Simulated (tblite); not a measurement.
# Geometry relaxation, with input and output: C₄H₈OSi₂

- system: C₄H₈OSi₂, SMILES CC(=O)[SiH2]C#C[SiH3]
- method: GFN2-xTB geometry optimisation, gas phase (tblite 0.8.0)

It belongs to a series of runs on one base structure; here: H on Si replaced by COCH3.

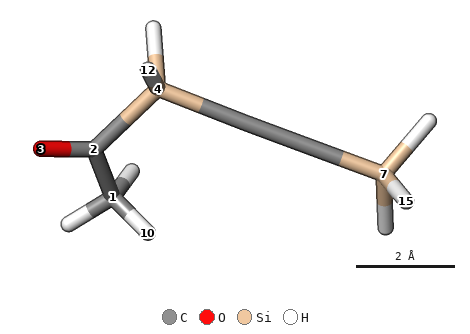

Fig. 1: The input geometry (stick view, seen at a tilt; atoms are numbered from 1 in the order of the input). Bond lengths as drawn: C–C 1.20 to 1.51 Å, C–H 1.09 to 1.10 Å, C–O 1.22 Å, C–Si 1.88 to 1.90 Å and H–Si 1.48 to 1.49 Å.

**Summary**

| quantity | value |
| --- | --- |
| outcome | converged |
| total energy | −546.1500 eV |
| hardware | 1 CPU thread, shared host |
| peak memory | 0.18 GiB |

**Input**
```
{"job": {"kind": "relax", "xc": "GFN2-xTB", "basis": "xTB"}, "charge": 0, "multiplicity": 1}
C     -2.298700    -0.776200     0.672200
C     -2.303200     0.730600     0.620100
O     -3.166800     1.424800     1.122500
Si    -0.844100     1.600100    -0.221900
C      0.753100     0.597100    -0.079900
C      1.769100    -0.033900    -0.010800
Si     3.370000    -1.003700     0.109500
H     -2.170600    -1.181600    -0.326600
H     -3.266800    -1.119900     1.060600
H     -1.521700    -1.136200     1.341100
H     -1.140900     1.788600    -1.661700
H     -0.596600     2.940200     0.363400
H      3.067000    -2.444500     0.338600
H      4.160200    -0.869000    -1.141100
H      4.185600    -0.508500     1.252400
```

The first line tells a small driver script what to run in tblite; the rest is the geometry in Å.

Launch command:
```bash
OMP_NUM_THREADS=1 python <driver script> task.json out
```

**Log**
```
step      E/eV     max force
  0    -546.01610    2.217
  1    -545.99566    3.955
  2    -546.09360    0.544
  3    -546.10811    0.350
  4    -546.11820    0.618
  5    -546.12224    0.280
  6    -546.12441    0.136
  7    -546.12754    0.212
  8    -546.13016    0.221
  9    -546.13379    0.162
 10    -546.13603    0.110
 11    -546.13718    0.074
 12    -546.13763    0.056
 13    -546.13791    0.046
 14    -546.13815    0.045
 15    -546.13835    0.037
 16    -546.13855    0.041
 17    -546.13877    0.046
 18    -546.13904    0.047
 19    -546.13934    0.039
 20    -546.13962    0.040
 21    -546.13985    0.038
 22    -546.14004    0.049
 23    -546.14029    0.050
 24    -546.14065    0.062
 25    -546.14116    0.068
 26    -546.14173    0.062
 27    -546.14216    0.049
 28    -546.14239    0.035
 29    -546.14253    0.033
 30    -546.14267    0.031
 31    -546.14284    0.043
 32    -546.14307    0.045
 33    -546.14331    0.038
 34    -546.14351    0.036
 35    -546.14366    0.028
 36    -546.14381    0.037
 37    -546.14401    0.045
 38    -546.14422    0.036
 39    -546.14440    0.034
 40    -546.14456    0.030
 41    -546.14475    0.047
 42    -546.14500    0.059
 43    -546.14529    0.050
 44    -546.14553    0.051
 45    -546.14573    0.044
 46    -546.14596    0.052
 47    -546.14628    0.066
 48    -546.14667    0.060
 49    -546.14710    0.080
 50    -546.14755    0.079
 51    -546.14802    0.058
 52    -546.14845    0.055
 53    -546.14874    0.034
 54    -546.14893    0.036
 55    -546.14911    0.036
 56    -546.14938    0.051
 57    -546.14967    0.043
 58    -546.14985    0.029
 59    -546.14994    0.019
 60    -546.14998    0.013
 61    -546.15001    0.011
 62    -546.15003    0.009
```

**Trajectory as extended XYZ (Å, eV, eV/Å), 7 of the 63 frames kept, from step=0 to step=62**
```
15
Properties=species:S:1:pos:R:3:forces:R:3 step=0 energy=-546.01610
C    -2.2987   -0.7762    0.6722   -0.9750   0.0700   0.2240
C    -2.3032    0.7306    0.6201   -0.0910   0.0930   0.4940
O    -3.1668    1.4248    1.1225    0.1440  -0.5210  -0.1990
Si   -0.8441    1.6001   -0.2219    1.3170   0.4490  -0.5090
C     0.7531    0.5971   -0.0799   -1.9560   1.0380  -0.1130
C     1.7691   -0.0339   -0.0108    1.6780  -1.0200   0.1250
Si    3.3700   -1.0037    0.1095    0.0730  -0.0710   0.0750
H    -2.1706   -1.1816   -0.3266    0.2470  -0.0040   0.0020
H    -3.2668   -1.1199    1.0606    0.1750  -0.0150  -0.0260
H    -1.5217   -1.1362    1.3411    0.1540   0.1070  -0.1730
H    -1.1409    1.7886   -1.6617   -0.0190  -0.1610   0.2040
H    -0.5966    2.9402    0.3634   -0.1280  -0.3560   0.0020
H     3.0670   -2.4445    0.3386   -0.0290   0.4090  -0.0760
H     4.1602   -0.8690   -1.1411   -0.2860   0.0340   0.2600
H     4.1856   -0.5085    1.2524   -0.3030  -0.0520  -0.2910
15
Properties=species:S:1:pos:R:3:forces:R:3 step=10 energy=-546.13603
C    -2.3168   -0.7726    0.6753    0.0540   0.0190  -0.0140
C    -2.2638    0.7280    0.6343    0.0430   0.0740  -0.0330
O    -3.1432    1.4161    1.1007   -0.0720   0.0180   0.0470
Si   -0.7817    1.6086   -0.2345    0.0540   0.0640  -0.0720
C     0.7478    0.5734   -0.0879   -0.0510   0.0450   0.0090
C     1.7859   -0.0474   -0.0036   -0.0350  -0.0060   0.0000
Si    3.3657   -1.0073    0.1170   -0.0230   0.0020   0.0040
H    -2.1440   -1.1699   -0.3219   -0.0170  -0.0180  -0.0230
H    -3.2724   -1.1176    1.0655    0.0300  -0.0310   0.0040
H    -1.5041   -1.1194    1.3107    0.0030  -0.0390   0.0250
H    -1.1423    1.7345   -1.6574    0.0290  -0.0290   0.0780
H    -0.5974    2.9176    0.4017    0.0020  -0.1030  -0.0270
H     3.0238   -2.4156    0.3310   -0.0080  -0.0120   0.0080
H     4.1020   -0.8405   -1.1370   -0.0050   0.0100  -0.0210
H     4.1361   -0.4799    1.2446   -0.0060   0.0060   0.0150
15
Properties=species:S:1:pos:R:3:forces:R:3 step=21 energy=-546.13985
C    -2.2975   -0.7684    0.6720    0.0050   0.0230  -0.0060
C    -2.2624    0.7360    0.6362   -0.0010   0.0100  -0.0070
O    -3.1484    1.4097    1.1130    0.0190  -0.0140   0.0010
Si   -0.7854    1.6171   -0.2445    0.0070  -0.0200   0.0220
C     0.7370    0.5806   -0.0796   -0.0110  -0.0200  -0.0110
C     1.7645   -0.0575    0.0005    0.0060   0.0030   0.0090
Si    3.3494   -1.0083    0.1189   -0.0210   0.0050   0.0030
H    -2.1331   -1.1589   -0.3304   -0.0040  -0.0040   0.0130
H    -3.2477   -1.1238    1.0679    0.0320  -0.0180  -0.0090
H    -1.4814   -1.1199    1.3018    0.0030   0.0150  -0.0150
H    -1.1310    1.7172   -1.6683   -0.0060   0.0160   0.0210
H    -0.5796    2.9096    0.4058   -0.0180   0.0190  -0.0260
H     3.0160   -2.4179    0.3364   -0.0030  -0.0160  -0.0010
H     4.0792   -0.8311   -1.1386   -0.0080  -0.0020   0.0000
H     4.1160   -0.4766    1.2474   -0.0010   0.0050   0.0080
15
Properties=species:S:1:pos:R:3:forces:R:3 step=31 energy=-546.14284
C    -2.2659   -0.7642    0.6617    0.0030   0.0170   0.0090
C    -2.2621    0.7421    0.6422    0.0140  -0.0220  -0.0200
O    -3.1501    1.3970    1.1396    0.0210  -0.0200  -0.0090
Si   -0.7923    1.6286   -0.2457   -0.0090  -0.0040   0.0060
C     0.7129    0.5689   -0.0736    0.0110   0.0180   0.0000
C     1.7374   -0.0727    0.0162   -0.0210   0.0060  -0.0010
Si    3.3239   -1.0188    0.1291    0.0040  -0.0050   0.0040
H    -2.1119   -1.1444   -0.3472   -0.0020   0.0210   0.0370
H    -3.1966   -1.1512    1.0738    0.0250   0.0080  -0.0090
H    -1.4268   -1.0966    1.2725   -0.0110  -0.0030  -0.0260
H    -1.1308    1.7251   -1.6706   -0.0210   0.0020   0.0000
H    -0.5795    2.9338    0.3765   -0.0130  -0.0020   0.0030
H     3.0085   -2.4336    0.3426   -0.0080  -0.0010   0.0030
H     4.0412   -0.8289   -1.1339    0.0040  -0.0080   0.0030
H     4.0877   -0.4772    1.2553    0.0020  -0.0080   0.0020
15
Properties=species:S:1:pos:R:3:forces:R:3 step=41 energy=-546.14475
C    -2.2315   -0.7643    0.6567   -0.0020   0.0060   0.0020
C    -2.2462    0.7407    0.6451    0.0020  -0.0170  -0.0070
O    -3.1389    1.3842    1.1484   -0.0080  -0.0160   0.0130
Si   -0.7985    1.6436   -0.2540   -0.0170   0.0280  -0.0050
C     0.7101    0.5914   -0.0775    0.0070  -0.0030  -0.0100
C     1.7167   -0.0758    0.0258    0.0070   0.0230  -0.0130
Si    3.2982   -1.0295    0.1403    0.0400  -0.0230   0.0060
H    -2.0974   -1.1302   -0.3600   -0.0090  -0.0010   0.0270
H    -3.1495   -1.1629    1.0849    0.0240  -0.0120  -0.0010
H    -1.3733   -1.0946    1.2413   -0.0250   0.0030  -0.0160
H    -1.1650    1.7344   -1.6721    0.0100  -0.0030  -0.0110
H    -0.6050    2.9526    0.3637    0.0080   0.0140   0.0070
H     2.9868   -2.4455    0.3527   -0.0240   0.0080   0.0030
H     4.0199   -0.8429   -1.1209   -0.0050  -0.0040  -0.0030
H     4.0692   -0.4931    1.2641   -0.0090  -0.0020   0.0080
15
Properties=species:S:1:pos:R:3:forces:R:3 step=52 energy=-546.14845
C    -2.1681   -0.7770    0.6465    0.0050   0.0030   0.0090
C    -2.2214    0.7275    0.6522    0.0140  -0.0120  -0.0030
O    -3.1192    1.3382    1.1859    0.0050   0.0150   0.0020
Si   -0.8129    1.6782   -0.2681   -0.0440   0.0270  -0.0180
C     0.7184    0.6565   -0.1117   -0.0120  -0.0220   0.0180
C     1.7147   -0.0239    0.0039   -0.0120   0.0120   0.0150
Si    3.2520   -1.0407    0.1614    0.0400  -0.0310  -0.0040
H    -2.0889   -1.1293   -0.3807    0.0070   0.0000   0.0290
H    -3.0489   -1.2034    1.1238    0.0180   0.0010  -0.0120
H    -1.2696   -1.0916    1.1762   -0.0160  -0.0020  -0.0290
H    -1.1998    1.7556   -1.6823    0.0070   0.0020   0.0020
H    -0.6417    2.9947    0.3428   -0.0020  -0.0120   0.0040
H     2.8705   -2.4397    0.3813   -0.0190   0.0210  -0.0050
H     3.9893   -0.8981   -1.0969    0.0210  -0.0060   0.0250
H     4.0211   -0.5391    1.3041   -0.0120   0.0050  -0.0340
15
Properties=species:S:1:pos:R:3:forces:R:3 step=62 energy=-546.15003
C    -2.1387   -0.7813    0.6423    0.0020  -0.0010   0.0020
C    -2.2097    0.7223    0.6547   -0.0060   0.0000   0.0000
O    -3.1051    1.3220    1.2053    0.0020  -0.0050   0.0010
Si   -0.8236    1.6917   -0.2779   -0.0030   0.0010   0.0000
C     0.7108    0.6740   -0.1147    0.0040  -0.0010  -0.0060
C     1.7106   -0.0016    0.0007    0.0000  -0.0040  -0.0030
Si    3.2307   -1.0451    0.1661   -0.0010  -0.0020   0.0030
H    -2.0833   -1.1294   -0.3875   -0.0020   0.0050   0.0060
H    -3.0002   -1.2216    1.1410    0.0070   0.0040  -0.0040
H    -1.2215   -1.0891    1.1421   -0.0050   0.0040  -0.0050
H    -1.2108    1.7680   -1.6916    0.0030  -0.0030   0.0030
H    -0.6601    3.0071    0.3361   -0.0030   0.0000   0.0030
H     2.8018   -2.4291    0.3891    0.0010   0.0020  -0.0040
H     3.9951   -0.9284   -1.0778    0.0000  -0.0030   0.0070
H     3.9995   -0.5515    1.3105    0.0010   0.0040  -0.0020
```

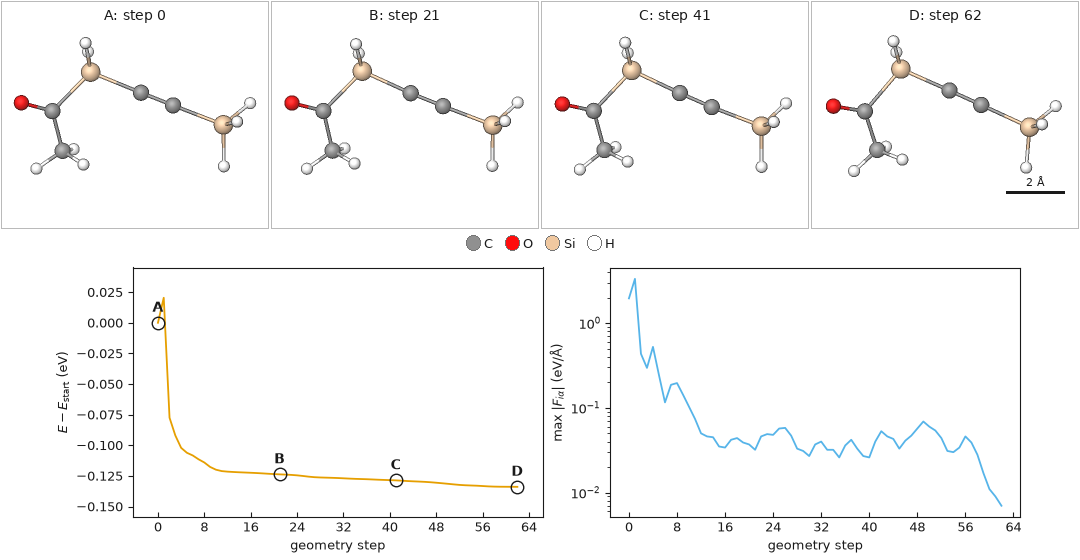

Fig. 2: Frames of the relaxation (ball-and-stick view, seen at a tilt) above the curves, on which the letters mark them (steps are counted from 0).

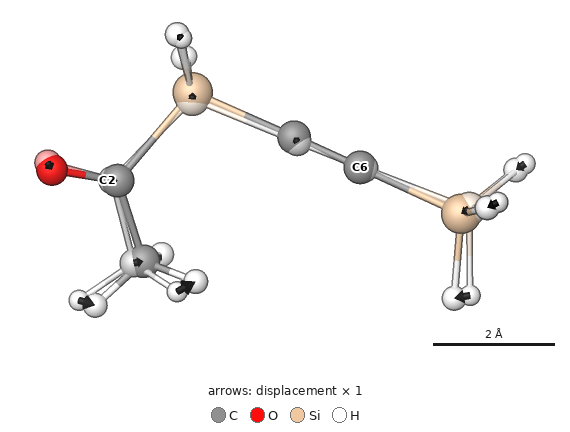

Fig. 3: Start (faint) and end (solid) with the displacements as black arrows, at true length (ball-and-stick view, seen at a tilt). The two geometries are laid on each other by the best rigid fit. The largest move after the best rigid fit is that of H10, 0.36 Å. By element the largest moves are H 0.36 Å, C 0.16 Å, Si 0.16 Å, O 0.15 Å. Among the contacts that change: Si4–C5 1.891 → 1.848 Å, C2–Si4 1.896 → 1.932 Å, C6–Si7 1.876 → 1.851 Å, Si7–H13 1.490 → 1.466 Å. Among the angles that change: C2–Si4–C5 111.9° → 106.1°, H11–Si4–H12 107.6° → 112.8°, H8–C1–H10 111.0° → 107.5°. After 62 geometry steps the energy has fallen by 0.134 eV. The largest force component goes from 2 to 0.007 eV/Å. (Atoms are counted from 1 in the order of the input.)

The GFN2-xTB geometry optimisation behind this (15 atoms in its input) took 0.33 s of wall time on one thread of Arm Neoverse V2. The machine was shared with other jobs.
